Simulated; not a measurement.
# Single-point calculation of Ge₂Si (part 1 of 2)

The run: single-point calculation of Ge₂Si (slab, 3 atoms in the cell). Method and program: DFT PBE+D3(BJ), scalar-relativistic, plane waves, PAW, PAW set soft_1, spin-polarised.

Figures and captions count atoms from 1; the log counts them from 0 in places.

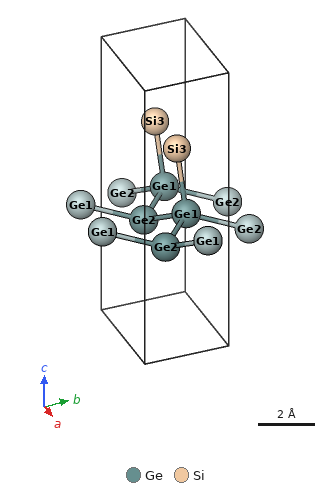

*The structure as given in the input (ball-and-stick view of the 2 × 1 repeat of the cell, with the vacuum cut short, seen slightly off an axis; neighbours outside the cell are drawn fainter; atoms are numbered from 1 in the order of the input).*

Near neighbours in the crystal (not all of them lie inside the picture): Ge has 3 Ge at 2.42 Å and 1 Si at 2.54 Å; Ge has 3 Ge at 2.42 Å; Si has 1 Ge at 2.54 Å.

## Results in brief

- outcome: converged
- electrons treated: 32
- free energy: −9223.3572 eV
- work function, top face: 4.49 eV
- work function, bottom face: 3.90 eV
- Fermi energy: −0.998 eV
- gap on the k-point mesh: none (metallic)
- net moment of the cell: 0.00 μB
- integrated absolute moment: 0.00 μB
- work function (upper face): 4.49 eV
- largest force (length of the vector): 1.227 eV/Å
- hardware: 1 thread of AMD EPYC (Zen 5), 176 GiB of memory available, shared host
- wall time: 35 s
- peak memory: 0.65 GiB

Warnings of the run: some starting moments were not kept.

## Input
```yaml
crystal:
  lattice:
    - [4.0226895335, 0.0, 0.0]
    - [-2.0113447668, 3.4837513276, 0.0]
    - [0.0, 0.0, 17.7842610211]
  atoms:
    - { symbol: Ge, position: [0.3333333333, 0.6666666667, 0.2633936274] }
    - { symbol: Ge, position: [0.6666666667, 0.3333333333, 0.2249179764] }
    - { symbol: Si, position: [0.3333333333, 1.5555555556, 0.4039673626], spin: 2.0 }
basis:
  ecutwfc: 420
kpoints:
  mp_grid: { grid: [9, 9, 1] }
hamiltonian:
  xc: pbe
  pseudopotentials: { kind: paw, paw: { folder: soft_1 } }
  dispersion: d3bj
scf:
  occupations: { method: gaussian, width: 0.1 }
output:
  forces: true
  eigenvalues: true
  populations: true
  write_density: true
  write_potential: true
  elf: true
  volumetric_format: npy
magnetization:
  spin_polarized: true
efield:
  axis: 3
  dipole_correction: true
  ramp_width: 0.04
```

Command:
```bash
dft run input.yaml --threads 1 --pin off --max-ram 3072MiB --backend cpu --events-out ev --progress --plain --runs-dir out
```

## What the program printed
```
Engine: dft, x86_64-unknown-linux-gnu
Pseudopotentials: kind: paw
Pseudopotential: Ge, paw, valence charge 14, recommended cutoff 420 eV (normal), [file]
Pseudopotential: Si, paw, valence charge 4, recommended cutoff 420 eV (normal), [file]
Functional definition: PBE
  parameter kappa = 0.804
  parameter beta = 0.06672455060314922
  exchange = pbe_x(kappa = kappa, mu = beta*pi^2/3)
  correlation = pbe_c(beta = beta)
Crystal: 3 atoms, lattice volume = 249.230 Å³
Basis set: ecut = 420 eV, 4895 PW (Γ), exchange–correlation on 54×54×240 points (8 copies of the dense FFT grid, shifted against one another)
Bands: 21, of which v1, the nominal top of the filled ones, is band 16 counted from 1 (15 counted from 0)
Symmetry: 1 space group operations
k-points: 41 of 81 (time reversal used)
Non-local potential: Ge, projectors of the file, l = 0: 2, l = 1: 2, l = 2: 3, l = 3: 1
Non-local potential: Si, projectors of the file, l = 0: 2, l = 1: 2, l = 2: 1
PAW form: soft (Blöchl's): semilocal exchange-correlation on the pseudo side does not see the compensation charge
PAW one-centre angular grid: Ge, 590 points (default); XC on 64 Gauss nodes
PAW one-centre angular grid: Si, 110 points (default); XC on 64 Gauss nodes
Initial density: superposition of atomic densities (neutral atoms: chi_scale 0, normalization atom)
Starting moments: Σ|m| = 2 μB on 1 of 3 sites
Initial wavefunctions: pseudopotential atomic-orbital guess
Functional: x = pbe(κ = 0.804, μ = 0.2195149727645171), c = pbe(β = 0.06672455060314922)
SCF iter   1: F=—  HF=-9223.132240 eV  |F-HF|=—  |Δ(HF+E_count)|=         —  Δρ=1.31e-2 (↑1.31e-2 ↓1.08e-2)  dr2=1.56e0  dr2_m=1.84e-1  M=0.645 μB ∫|m|=0.837 μB  β_m=0.30  ethr=3.10e-3  p=0.000 e·Å  D=6.65e-7 V/Å  ΔV_dip=-0.00 eV  dr2_dipole=1.58e-1  V_vac-E_F(+/−)=5.17/5.17 eV  ⟨swp⟩=7.2  Hψ=9506  notcnv=0
efield: sawtooth ramp at fractional position 0.7944 (placed from the atoms, in the widest stretch of the axis that holds none; the zero of the levels goes with the place), width 0.0400; the density the first Hamiltonian is built on has a dipole p = 0.000 e·Å; the dipole correction subtracts the counter field D = 6.65e-7 V/Å, which shifts the + side's vacuum level by -0.00 eV against the − side's; the planar-averaged density in the ramp window peaks in size at 5.7e-7 e/Å³
preconditioner: auto → LDOS  [metal: Δε(μ)=0.007 eV  Ē_g=7.698 eV  σ=0.100 eV  W_gap=0.04  n_scr=40 (ndim 8)  ℏωp=8.1 eV  f_vac=0.595  D(μ)=1.82/eV (n_scr^D=6)]
spin=Collinear: LDOS preconditioning applied to the charge; magnetization (m = ρ↑ − ρ↓) channel mixes plain (no charge-response kernel on spin).
SCF iter   2: F=—  HF=-9223.170441 eV  |F-HF|=—  |Δ(HF+E_count)|=   3.82e-2  Δρ=9.63e-3 (↑9.63e-3 ↓8.20e-3)  dr2=7.24e-1  dr2_m=1.09e-1  M=0.535 μB ∫|m|=0.731 μB  β_m=0.30  ethr=3.10e-3  p=-0.001 e·Å  D=-1.04e-3 V/Å  ΔV_dip=0.02 eV  dr2_dipole=5.01e-2  V_vac-E_F(+/−)=4.98/4.96 eV  ⟨swp⟩=1.5  Hψ=2459  notcnv=0  defer=28  κ⁻¹=1.0e0(r=1)
SCF iter   3: F=—  HF=-9223.159424 eV  |F-HF|=—  |Δ(HF+E_count)|=   1.10e-2  Δρ=5.54e-3 (↑5.24e-3 ↓5.54e-3)  dr2=4.91e-2  dr2_m=6.06e-2  M=0.482 μB ∫|m|=0.645 μB  β_m=0.30  ethr=2.26e-3  p=-0.010 e·Å  D=-7.31e-3 V/Å  ΔV_dip=0.13 eV  dr2_dipole=1.13e-2  V_vac-E_F(+/−)=4.59/4.46 eV  ⟨swp⟩=3.1  Hψ=2672  notcnv=0  defer=44  κ⁻¹=1.9e-3(r=2)
SCF iter   4: F=—  HF=-9223.233493 eV  |F-HF|=—  |Δ(HF+E_count)|=   7.41e-2  Δρ=4.40e-3 (↑4.40e-3 ↓4.05e-3)  dr2=2.88e-2  dr2_m=3.82e-2  M=0.427 μB ∫|m|=0.543 μB  β_m=0.30  ethr=1.53e-4  p=-0.024 e·Å  D=-1.76e-2 V/Å  ΔV_dip=0.31 eV  dr2_dipole=4.25e-4  V_vac-E_F(+/−)=4.58/4.26 eV  ⟨swp⟩=2.9  Hψ=2987  notcnv=0  defer=42  κ⁻¹=9.6e-4(r=3)
SCF iter   5: F=—  HF=-9223.269920 eV  |F-HF|=—  |Δ(HF+E_count)|=   3.64e-2  Δρ=3.33e-3 (↑3.33e-3 ↓3.22e-3)  dr2=2.64e-3  dr2_m=2.43e-2  M=0.373 μB ∫|m|=0.463 μB  β_m=0.30  ethr=9.00e-5  p=-0.033 e·Å  D=-2.40e-2 V/Å  ΔV_dip=0.43 eV  dr2_dipole=1.61e-5  V_vac-E_F(+/−)=4.48/4.06 eV  ⟨swp⟩=2.1  Hψ=2040  notcnv=0  defer=42  κ⁻¹=1.9e-4(r=4)
SCF iter   6: F=—  HF=-9223.296384 eV  |F-HF|=—  |Δ(HF+E_count)|=   2.65e-2  Δρ=2.67e-3 (↑2.67e-3 ↓2.61e-3)  dr2=2.28e-4  dr2_m=1.59e-2  M=0.327 μB ∫|m|=0.397 μB  β_m=0.30  ethr=8.26e-6  p=-0.039 e·Å  D=-2.82e-2 V/Å  ΔV_dip=0.50 eV  dr2_dipole=1.01e-5  V_vac-E_F(+/−)=4.45/3.95 eV  ⟨swp⟩=2.0  Hψ=2625  notcnv=0  defer=42  κ⁻¹=4.0e-5(r=5)
SCF iter   7: F=—  HF=-9223.314616 eV  |F-HF|=—  |Δ(HF+E_count)|=   1.82e-2  Δρ=2.16e-3 (↑2.15e-3 ↓2.16e-3)  dr2=4.28e-4  dr2_m=1.06e-2  M=0.283 μB ∫|m|=0.342 μB  β_m=0.30  ethr=7.12e-7  p=-0.040 e·Å  D=-2.90e-2 V/Å  ΔV_dip=0.52 eV  dr2_dipole=1.49e-4  V_vac-E_F(+/−)=4.46/3.94 eV  ⟨swp⟩=3.1  Hψ=3458  notcnv=0  defer=42  κ⁻¹=4.0e-5(r=6)
SCF iter   8: F=—  HF=-9223.326999 eV  |F-HF|=—  |Δ(HF+E_count)|=   1.24e-2  Δρ=1.78e-3 (↑1.77e-3 ↓1.78e-3)  dr2=3.81e-4  dr2_m=7.16e-3  M=0.246 μB ∫|m|=0.295 μB  β_m=0.60  ethr=7.12e-7  p=-0.042 e·Å  D=-3.01e-2 V/Å  ΔV_dip=0.54 eV  dr2_dipole=1.19e-4  V_vac-E_F(+/−)=4.46/3.92 eV  ⟨swp⟩=2.0  Hψ=2219  notcnv=0  defer=42
Mixer restart at iter 8: flushing history
spin-set hold released at iteration 8 (site moments contracting): the magnetisation degrees of freedom join the quasi-Newton model from the next iteration; the mixer history was flushed
SCF iter   9: F=—  HF=-9223.342898 eV  |F-HF|=—  |Δ(HF+E_count)|=   1.59e-2  Δρ=1.21e-3 (↑1.16e-3 ↓1.21e-3)  dr2=1.16e-3  dr2_m=3.17e-3  M=0.180 μB ∫|m|=0.214 μB  β_m=0.63  ethr=7.12e-7  p=-0.042 e·Å  D=-3.04e-2 V/Å  ΔV_dip=0.54 eV  dr2_dipole=3.78e-4  V_vac-E_F(+/−)=4.46/3.92 eV  ⟨swp⟩=2.8  Hψ=2385  notcnv=0  defer=39
density mixer auto → msr1: a metal under ldos (density of states about μ 0.89 of a free-electron gas's, 40 screened modes)
SCF iter  10: F=—  HF=-9223.355492 eV  |F-HF|=—  |Δ(HF+E_count)|=   1.26e-2  Δρ=3.45e-4 (↑3.01e-4 ↓3.45e-4)  dr2=3.75e-4  dr2_m=2.27e-4  M=0.069 μB ∫|m|=0.080 μB  β_m=0.82  ethr=7.12e-7  p=-0.044 e·Å  D=-3.19e-2 V/Å  ΔV_dip=0.57 eV  dr2_dipole=1.18e-4  V_vac-E_F(+/−)=4.48/3.91 eV  ⟨swp⟩=3.3  Hψ=3013  notcnv=0  defer=30
SCF iter  11: F=—  HF=-9223.357004 eV  |F-HF|=—  |Δ(HF+E_count)|=   1.51e-3  Δρ=9.61e-5 (↑9.61e-5 ↓9.14e-5)  dr2=7.19e-6  dr2_m=1.92e-5  M=0.022 μB ∫|m|=0.026 μB  β_m=0.91  ethr=7.12e-7  p=-0.045 e·Å  D=-3.28e-2 V/Å  ΔV_dip=0.58 eV  dr2_dipole=1.11e-6  V_vac-E_F(+/−)=4.48/3.90 eV  ⟨swp⟩=2.3  Hψ=2418  notcnv=0  defer=29
SCF iter  12: F=—  HF=-9223.357195 eV  |F-HF|=—  |Δ(HF+E_count)|=   1.91e-4  Δρ=4.21e-5 (↑4.21e-5 ↓4.19e-5)  dr2=3.01e-6  dr2_m=3.64e-6  M=0.008 μB ∫|m|=0.010 μB  β_m=0.94  ethr=2.25e-8  p=-0.046 e·Å  D=-3.31e-2 V/Å  ΔV_dip=0.59 eV  dr2_dipole=2.32e-7  V_vac-E_F(+/−)=4.48/3.90 eV  ⟨swp⟩=3.0  Hψ=3534  notcnv=0  defer=33
SCF iter  13: F=—  HF=-9223.357225 eV  |F-HF|=—  |Δ(HF+E_count)|=   2.98e-5  Δρ=1.92e-5 (↑1.92e-5 ↓1.76e-5)  dr2=1.27e-6  dr2_m=6.24e-7  M=0.003 μB ∫|m|=0.004 μB  β_m=0.89  ethr=9.42e-9  p=-0.046 e·Å  D=-3.31e-2 V/Å  ΔV_dip=0.59 eV  dr2_dipole=1.30e-7  V_vac-E_F(+/−)=4.49/3.90 eV  ⟨swp⟩=3.0  Hψ=3398  notcnv=0  defer=33
SCF iter  14: F=—  HF=-9223.357229 eV  |F-HF|=—  |Δ(HF+E_count)|=   3.96e-6  Δρ=7.55e-6 (↑7.55e-6 ↓7.29e-6)  dr2=1.74e-7  dr2_m=9.97e-8  M=0.000 μB ∫|m|=0.001 μB  β_m=0.86  ethr=3.98e-9  p=-0.046 e·Å  D=-3.31e-2 V/Å  ΔV_dip=0.59 eV  dr2_dipole=1.78e-8  V_vac-E_F(+/−)=4.49/3.90 eV  ⟨swp⟩=3.0  Hψ=3296  notcnv=0  defer=33
SCF iter  15: F=—  HF=-9223.357229 eV  |F-HF|=—  |Δ(HF+E_count)|=   5.44e-7  Δρ=3.09e-6 (↑3.09e-6 ↓3.03e-6)  dr2=6.29e-8  dr2_m=1.74e-8  M=-0.000 μB ∫|m|=0.000 μB  β_m=0.90  ethr=3.13e-10  p=-0.046 e·Å  D=-3.31e-2 V/Å  ΔV_dip=0.59 eV  dr2_dipole=1.73e-8  V_vac-E_F(+/−)=4.49/3.90 eV  ⟨swp⟩=15.9  Hψ=14995  notcnv=0
SCF iter  16: F=—  HF=-9223.357229 eV  |F-HF|=—  |Δ(HF+E_count)|=   1.26e-7  Δρ=1.03e-6 (↑9.99e-7 ↓1.03e-6)  dr2=4.90e-9  dr2_m=2.02e-9  M=-0.000 μB ∫|m|=0.000 μB  β_m=0.93  ethr=1.97e-10  p=-0.046 e·Å  D=-3.31e-2 V/Å  ΔV_dip=0.59 eV  dr2_dipole=4.60e-10  V_vac-E_F(+/−)=4.49/3.90 eV  ⟨swp⟩=10.4  Hψ=11114  notcnv=0
SCF iter  17: F=—  HF=-9223.357229 eV  |F-HF|=—  |Δ(HF+E_count)|=   1.32e-8  Δρ=5.66e-7 (↑4.89e-7 ↓5.66e-7)  dr2=7.05e-10  dr2_m=5.91e-10  M=0.000 μB ∫|m|=0.000 μB  β_m=0.96  ethr=1.53e-11  p=-0.046 e·Å  D=-3.31e-2 V/Å  ΔV_dip=0.59 eV  dr2_dipole=1.40e-10  V_vac-E_F(+/−)=4.49/3.90 eV  ⟨swp⟩=8.8  Hψ=9567  notcnv=0
SCF iter  18: F=—  HF=-9223.357229 eV  |F-HF|=—  |Δ(HF+E_count)|=   4.71e-9  Δρ=2.19e-7 (↑2.19e-7 ↓1.99e-7)  dr2=1.83e-10  dr2_m=7.55e-11  M=-0.000 μB ∫|m|=0.000 μB  β_m=0.88  ethr=2.20e-12  p=-0.046 e·Å  D=-3.31e-2 V/Å  ΔV_dip=0.59 eV  dr2_dipole=9.90e-12  V_vac-E_F(+/−)=4.49/3.90 eV  ⟨swp⟩=8.6  Hψ=9328  notcnv=0
SCF iter  19: F=-9223.357229 eV  HF=-9223.357229 eV  |F-HF|=4.00e-11  |Δ(HF+E_count)|=  5.28e-10  Δρ=8.54e-8 (↑8.54e-8 ↓7.94e-8)  dr2=9.41e-12  dr2_m=1.32e-11  M=-0.000 μB ∫|m|=0.000 μB  ethr=1.00e-12  p=-0.046 e·Å  D=-3.31e-2 V/Å  ΔV_dip=0.59 eV  dr2_dipole=9.46e-14  V_vac-E_F(+/−)=4.49/3.90 eV  ⟨swp⟩=7.4  Hψ=8675  notcnv=0
SCF 1 converged in 19 iterations: F = -9223.357229 eV  dr2 = 9.41e-12
  greatest PAW one-centre occupation: 0.998 electrons in one spin orbital (limit 2), on the Ge atom at site 1 (counted from 0), in its partial waves of l = 2
```

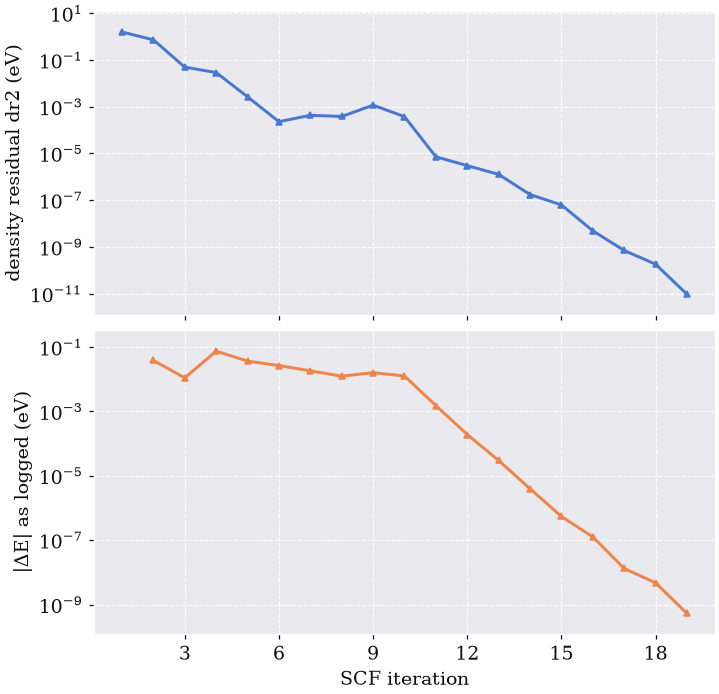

*Convergence of the self-consistent field: density residual dr2 and size of the energy change against the SCF iteration.*

The residual comes down, with one marked jump up, by a factor of about 3, at step 9.
